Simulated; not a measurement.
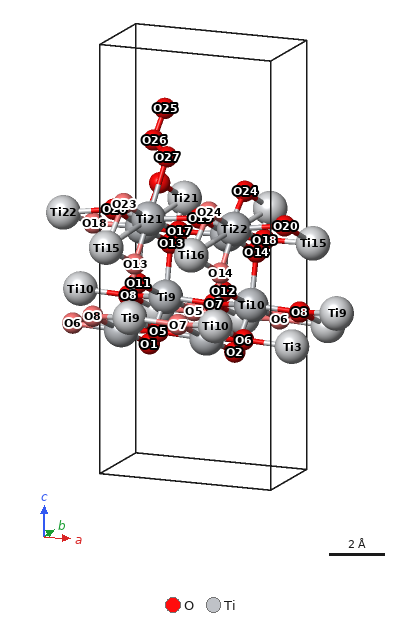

The structure as given in the input (ball-and-stick view of the cell of the calculation, with the vacuum cut short, seen slightly off an axis; neighbours outside the cell are drawn fainter; atoms are numbered from 1 in the order of the input). An atom can appear more than once, as a periodic image.

Run report: Ti8O19, single-point calculation (part 1 of 2)

System: Ti8O19 (slab, 27 atoms in the cell).
Method: DFT PBE+D3(BJ), scalar-relativistic, plane waves, PAW, no spin polarisation.

The structure derives from an entry of the Crystallography Open Database. It belongs to a series of runs on one base structure; here: the whole at its places in the relaxed adsorbed structure. Figures and captions count atoms from 1; the log counts them from 0 in places.

**Log**
```
Engine: dft, aarch64-unknown-linux-gnu
Pseudopotentials: kind: paw
Pseudopotential: O, paw, valence charge 6, recommended cutoff 420 eV (normal), O.paw
Pseudopotential: Ti, paw, valence charge 12, recommended cutoff 420 eV (normal), Ti.paw
Functional definition: PBE
  parameter kappa = 0.804
  parameter beta = 0.06672455060314922
  exchange = pbe_x(kappa = kappa, mu = beta*pi^2/3)
  correlation = pbe_c(beta = beta)
Crystal: 27 atoms, lattice volume = 1018.096 Å³
Basis set: ecut = 420 eV, 19903 PW (Γ), exchange–correlation on 108×80×360 points (8 copies of the dense FFT grid, shifted against one another)
Bands: 132, of which v1, the nominal top of the filled ones, is band 105 counted from 1 (104 counted from 0)
Symmetry: 1 space group operations
Space group: P1 (ITA 1), of the structure as read, at distance tolerance 1.0e-4 Å
k-points: 4 of 6 (time reversal used)
Non-local potential: O, projectors of the file, l = 0: 2, l = 1: 2, l = 2: 1
Non-local potential: Ti, projectors of the file, l = 0: 3, l = 1: 2, l = 2: 3, l = 3: 1
PAW form: soft (Blöchl's): semilocal exchange-correlation on the pseudo side does not see the compensation charge
PAW one-centre angular grid: O, 110 points (default); XC on 64 Gauss nodes
PAW one-centre angular grid: Ti, 590 points (default); XC on 64 Gauss nodes
Initial density: superposition of atomic densities (neutral atoms: chi_scale 0, normalization atom), corrected by the library's trained network
Initial wavefunctions: pseudopotential atomic-orbital guess
Functional: x = pbe(κ = 0.804, μ = 0.2195149727645171), c = pbe(β = 0.06672455060314922)
SCF iter   1: F=—  HF=-30804.043926 eV  |F-HF|=—  |Δ(HF+E_count)|=         —  Δρ=7.98e-3  dr2=7.73e-1  ethr=1.77e-3  p=-0.221 e·Å  D=-3.92e-2 V/Å  ΔV_dip=1.02 eV  dr2_dipole=8.59e-2  V_vac-E_F(+/−)=6.83/5.81 eV  ⟨swp⟩=6.0  Hψ=2215  notcnv=0  defer=18
efield: sawtooth ramp at fractional position 0.9571 (placed from the atoms, in the widest stretch of the axis that holds none; the zero of the levels goes with the place), width 0.0400; the density the first Hamiltonian is built on has a dipole p = -0.221 e·Å; the dipole correction subtracts the counter field D = -3.92e-2 V/Å, which shifts the + side's vacuum level by +1.02 eV against the − side's; the planar-averaged density in the ramp window peaks in size at 4.5e-6 e/Å³
preconditioner: auto → Resta (q_TF=auto, 2.097 Å⁻¹)  ε∞=3.2  [insulator: Δε(μ)=1.733 eV  Ē_g=9.460 eV  σ=0.050 eV  W_gap=1.00  n_scr=160 (ndim 8)  ℏωp=14.0 eV  f_vac=0.663  D(μ)=0.00/eV (n_scr^D=0)  ε∞_Penn≈3.2  vacuum switching on, ρ_ref=6.5e-3 e/Å³]
SCF iter   2: F=—  HF=-30803.833470 eV  |F-HF|=—  |Δ(HF+E_count)|=   2.10e-1  Δρ=4.69e-3  dr2=1.81e-1  ethr=3.68e-4  p=-0.026 e·Å  D=-4.57e-3 V/Å  ΔV_dip=0.12 eV  dr2_dipole=5.16e-3  V_vac-E_F(+/−)=6.66/6.54 eV  ⟨swp⟩=3.0  Hψ=931  notcnv=0  defer=81
SCF iter   3: F=—  HF=-30803.808417 eV  |F-HF|=—  |Δ(HF+E_count)|=   2.51e-2  Δρ=3.79e-3  dr2=2.25e-1  ethr=8.62e-5  p=0.033 e·Å  D=5.90e-3 V/Å  ΔV_dip=-0.15 eV  dr2_dipole=4.81e-2  V_vac-E_F(+/−)=6.53/6.68 eV  ⟨swp⟩=2.0  Hψ=937  notcnv=0  defer=71
SCF iter   4: F=—  HF=-30803.808325 eV  |F-HF|=—  |Δ(HF+E_count)|=   9.23e-5  Δρ=2.30e-3  dr2=8.45e-2  ethr=8.62e-5  p=-0.037 e·Å  D=-6.65e-3 V/Å  ΔV_dip=0.17 eV  dr2_dipole=2.10e-2  V_vac-E_F(+/−)=6.68/6.51 eV  ⟨swp⟩=2.5  Hψ=788  notcnv=0  defer=71
SCF iter   5: F=—  HF=-30803.795827 eV  |F-HF|=—  |Δ(HF+E_count)|=   1.25e-2  Δρ=1.25e-3  dr2=2.79e-2  ethr=4.03e-5  p=-0.000 e·Å  D=-8.41e-6 V/Å  ΔV_dip=0.00 eV  dr2_dipole=4.24e-3  V_vac-E_F(+/−)=6.61/6.61 eV  ⟨swp⟩=1.2  Hψ=648  notcnv=0  defer=71
SCF iter   6: F=—  HF=-30803.793556 eV  |F-HF|=—  |Δ(HF+E_count)|=   2.27e-3  Δρ=1.57e-3  dr2=7.28e-2  ethr=1.33e-5  p=0.025 e·Å  D=4.52e-3 V/Å  ΔV_dip=-0.12 eV  dr2_dipole=2.36e-2  V_vac-E_F(+/−)=6.59/6.71 eV  ⟨swp⟩=2.0  Hψ=694  notcnv=0  defer=71  recentre
SCF iter   7: F=—  HF=-30803.794772 eV  |F-HF|=—  |Δ(HF+E_count)|=   1.22e-3  Δρ=7.74e-4  dr2=2.13e-2  ethr=1.33e-5  p=-0.004 e·Å  D=-7.02e-4 V/Å  ΔV_dip=0.02 eV  dr2_dipole=6.79e-3  V_vac-E_F(+/−)=6.63/6.61 eV  ⟨swp⟩=2.0  Hψ=631  notcnv=0  defer=71
SCF iter   8: F=—  HF=-30803.792647 eV  |F-HF|=—  |Δ(HF+E_count)|=   2.12e-3  Δρ=5.13e-4  dr2=9.78e-3  ethr=1.02e-5  p=0.007 e·Å  D=1.21e-3 V/Å  ΔV_dip=-0.03 eV  dr2_dipole=3.14e-3  V_vac-E_F(+/−)=6.62/6.65 eV  ⟨swp⟩=1.0  Hψ=492  notcnv=0  defer=71
SCF iter   9: F=—  HF=-30803.792168 eV  |F-HF|=—  |Δ(HF+E_count)|=   4.80e-4  Δρ=5.29e-4  dr2=8.92e-3  ethr=4.66e-6  p=0.019 e·Å  D=3.39e-3 V/Å  ΔV_dip=-0.09 eV  dr2_dipole=3.05e-3  V_vac-E_F(+/−)=6.60/6.69 eV  ⟨swp⟩=1.2  Hψ=495  notcnv=0  defer=71
SCF iter  10: F=—  HF=-30803.791892 eV  |F-HF|=—  |Δ(HF+E_count)|=   2.75e-4  Δρ=7.03e-5  dr2=7.17e-5  ethr=4.25e-6  p=0.014 e·Å  D=2.52e-3 V/Å  ΔV_dip=-0.07 eV  dr2_dipole=8.93e-6  V_vac-E_F(+/−)=6.61/6.67 eV  ⟨swp⟩=1.0  Hψ=454  notcnv=0  defer=71
SCF iter  11: F=—  HF=-30803.792195 eV  |F-HF|=—  |Δ(HF+E_count)|=   3.03e-4  Δρ=3.04e-5  dr2=1.80e-5  ethr=3.42e-8  p=0.014 e·Å  D=2.51e-3 V/Å  ΔV_dip=-0.07 eV  dr2_dipole=4.04e-6  V_vac-E_F(+/−)=6.61/6.68 eV  ⟨swp⟩=2.0  Hψ=674  notcnv=0  defer=71
SCF iter  12: F=—  HF=-30803.792197 eV  |F-HF|=—  |Δ(HF+E_count)|=   1.53e-6  Δρ=2.28e-5  dr2=1.07e-5  ethr=8.56e-9  p=0.014 e·Å  D=2.56e-3 V/Å  ΔV_dip=-0.07 eV  dr2_dipole=3.20e-6  V_vac-E_F(+/−)=6.61/6.68 eV  ⟨swp⟩=2.0  Hψ=628  notcnv=0  defer=71
SCF iter  13: F=—  HF=-30803.792197 eV  |F-HF|=—  |Δ(HF+E_count)|=   3.80e-7  Δρ=1.57e-5  dr2=6.54e-6  ethr=5.12e-9  p=0.014 e·Å  D=2.55e-3 V/Å  ΔV_dip=-0.07 eV  dr2_dipole=2.14e-6  V_vac-E_F(+/−)=6.61/6.68 eV  ⟨swp⟩=1.0  Hψ=472  notcnv=0  defer=71
SCF iter  14: F=—  HF=-30803.792198 eV  |F-HF|=—  |Δ(HF+E_count)|=   1.92e-7  Δρ=3.33e-6  dr2=2.14e-7  ethr=3.12e-9  p=0.014 e·Å  D=2.52e-3 V/Å  ΔV_dip=-0.07 eV  dr2_dipole=4.16e-8  V_vac-E_F(+/−)=6.61/6.68 eV  ⟨swp⟩=1.0  Hψ=454  notcnv=0  defer=71
SCF iter  15: F=—  HF=-30803.792198 eV  |F-HF|=—  |Δ(HF+E_count)|=   6.32e-8  Δρ=2.50e-6  dr2=1.67e-7  ethr=4.76e-11  p=0.014 e·Å  D=2.52e-3 V/Å  ΔV_dip=-0.07 eV  dr2_dipole=4.99e-8  V_vac-E_F(+/−)=6.61/6.68 eV  ⟨swp⟩=14.2  Hψ=2471  notcnv=0
SCF iter  16: F=-30803.792197 eV  HF=-30803.792198 eV  |F-HF|=1.14e-7  |Δ(HF+E_count)|=   5.94e-9  Δρ=1.79e-6  dr2=9.30e-8  ethr=4.76e-11  p=0.014 e·Å  D=2.53e-3 V/Å  ΔV_dip=-0.07 eV  dr2_dipole=2.86e-8  V_vac-E_F(+/−)=6.61/6.68 eV  ⟨swp⟩=2.2  Hψ=1444  notcnv=0
SCF 1 converged in 16 iterations: F = -30803.792197 eV  dr2 = 9.30e-8
  greatest PAW one-centre occupation: 0.999 electrons in one spin orbital (limit 2), on the Ti atom at site 9 (counted from 0), in its partial waves of l = 0
```

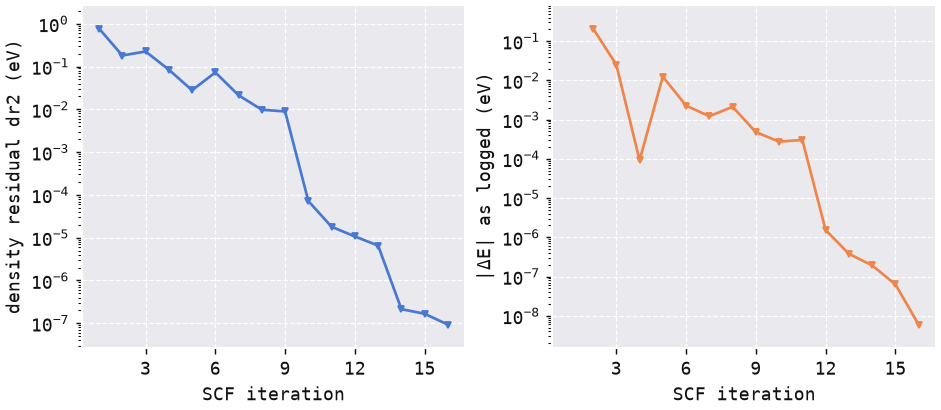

Convergence of the self-consistent field: density residual dr2 and size of the energy change against the SCF iteration. The residual comes down, with one marked jump up, by a factor of about 2.5, at step 6.

```
SCF converged after 16 iterations
Free energy (F): -30803.792197 eV
Harris-Foulkes:  -30803.792198 eV  (|F-HF|=1.14e-7)
Internal energy: -30803.789150 eV  (E = F + TS)
E sigma→0 (E₀):  -30803.790674 eV
Entropy (-TS):   -0.003047 eV (-0.113 meV/atom)
Fermi energy:    -2.502486 eV
Dipole field:    D = 0.002626 V/Å  (p = 0.014776 e·Å, saw-weighted, corrected)
Work function:   Φ+ = 6.6079 eV   Φ− = 6.6766 eV
Levels:          The Fermi level and band energies are counted from a zero that moves with the ramp; work functions are not
--- Per-component energies (eV) ---
  E_band       = -3968.512886
  E_kinetic    = 5481.540157
  E_local      = -231042.525969  (includes V_loc(G=0)·N_el)
  E_nonlocal   = 935.044785
  E_hartree    = 112712.086497
  E_xc         = -2179.210324
  E_vxc        = -2760.284767  (∫ρ·V_xc dr)
  E_paw        = -11358.377109  (= ΣΔE_a)
  E_vpaw       = -2007.034564  (= ΣTr[D̂ρ^β])
  E_aug_tail   = 0.046849  (compensation charges beyond the density's cutoff)
  E_efield     = 0.000019  (sawtooth field / dipole correction)
  E_vefield    = 0.582911  (∫n·V_field dr)
  E_ewald      = 94651.568682
  E_disp       = -3.962738  (pairwise vdW)
  E_smearing   = -0.003047  (= −TS)
  E_closure    = 0.000000  (closes the sum)
  Σ components = -30803.792197   (vs F -30803.792197, Δ=0.00e0)
--- Forces (eV/Å), atoms counted from 1 ---
  atom   1  O     -0.00165705    -1.55837879     1.06400214
  atom   2  O      0.00242087    -1.56329089     1.05143077
  atom   3  Ti     0.00864008     4.01261515     2.06533498
  atom   4  Ti    -0.00639026     4.05452220     2.10400757
  atom   5  O     -0.01301769     0.21269283    -1.11127406
  atom   6  O      0.00842380     0.22027734    -1.10334807
  atom   7  O     -0.00825939     0.31222657     0.06282901
  atom   8  O      0.00873582     0.32669797     0.02805797
  atom   9  Ti    -0.00804193    -2.14455120    -1.97464726
  atom  10  Ti     0.00319851    -2.27064592    -2.32558922
  atom  11  O      0.00184000    -0.79736003     0.05547795
  atom  12  O     -0.00423537    -0.80850099     0.08645262
  atom  13  O      0.00512304     0.00532488     0.00103862
  atom  14  O     -0.00052362     0.00142070    -0.00277304
  atom  15  Ti     0.00241169     0.00013892    -0.00258057
  atom  16  Ti    -0.01122432     0.00121527    -0.00822220
  atom  17  O      0.00704063    -0.00106008    -0.00145974
  atom  18  O     -0.00066175    -0.00106330     0.00497022
  atom  19  O      0.00013249    -0.00526812    -0.00118932
  atom  20  O     -0.00387734     0.00310821    -0.00013431
  atom  21  Ti    -0.00300678     0.00189489     0.00239880
  atom  22  Ti     0.00515610     0.00411961     0.00319477
  atom  23  O      0.00503763    -0.00396712     0.00614433
  atom  24  O     -0.00146097     0.00169522     0.00141769
  atom  25  O      0.01394133    -0.00871393    -0.01140508
  atom  26  O      0.02196475    -0.01826984    -0.01546352
  atom  27  O     -0.03173363     0.02308633     0.02120178
  max |Σ_I F_I| component: 1.27e-4 eV/Å
--- Band table (eV) ---
  k-point 0: bands = ["-59.2804", "-59.2706", "-59.1599", "-59.1519", "-59.0615", "-58.9883", "-58.8375", "-58.8311", "-35.6716", "-35.6390", "-35.6317", "-35.6285", "-35.6023", "-35.5023", "-35.5019", "-35.4916", "-35.4786", "-35.4299", "-35.4101", "-35.4052", "-35.3942", "-35.3743", "-35.2754", "-35.2261", "-35.1879", "-35.1675", "-35.1496", "-35.1146", "-35.1129", "-35.0963", "-35.0404", "-35.0315", "-30.5809", "-23.7190", "-20.2041", "-19.9403", "-19.7241", "-19.4405", "-19.2179", "-19.1669", "-19.1552", "-19.0049", "-18.9424", "-18.9211", "-18.8165", "-18.7852", "-18.6196", "-18.5357", "-17.7460", "-17.7321", "-15.8563", "-11.1994", "-11.0198", "-10.7444", "-7.2246", "-7.0268", "-7.0097", "-6.9801", "-6.9688", "-6.8718", "-6.8235", "-6.6529", "-6.5464", "-6.4578", "-6.4426", "-6.3843", "-6.3503", "-6.1208", "-6.0244", "-6.0021", "-5.7981", "-5.7168", "-5.5712", "-5.4032", "-5.3133", "-5.2224", "-5.1754", "-5.1491", "-5.1149", "-5.0580", "-5.0179", "-4.8059", "-4.7547", "-4.6924", "-4.6202", "-4.5092", "-4.4918", "-4.3141", "-4.3055", "-4.2111", "-4.0797", "-4.0232", "-3.8866", "-3.7950", "-3.6744", "-3.6357", "-3.5404", "-3.5167", "-3.4674", "-3.2563", "-3.1211", "-2.8723", "-2.8526", "-2.7857", "-2.5588", "-2.3966", "-0.4548", "0.0845", "0.2007", "0.2732", "0.3264", "0.4378", "0.5818", "0.6097", "0.6999", "0.7565", "0.8346", "0.8634", "0.9478", "0.9578", "1.0986", "1.1084", "1.1383", "1.2509", "1.3030", "1.4461", "1.4823", "1.5637", "1.7283", "1.8701", "1.9447", "2.0609"]
```

Run time: the PBE+D3(BJ) single point behind this (27 atoms in its input) took 11 s of wall time on 8 threads of Arm Neoverse V2, with a peak memory of 2.3 GiB. The command was `dft run input.yaml --threads 8 --pin off --max-ram 20480MiB --backend cpu --events-out ev --progress --plain --runs-dir out`. The host was shared with other jobs. The program was a development build.
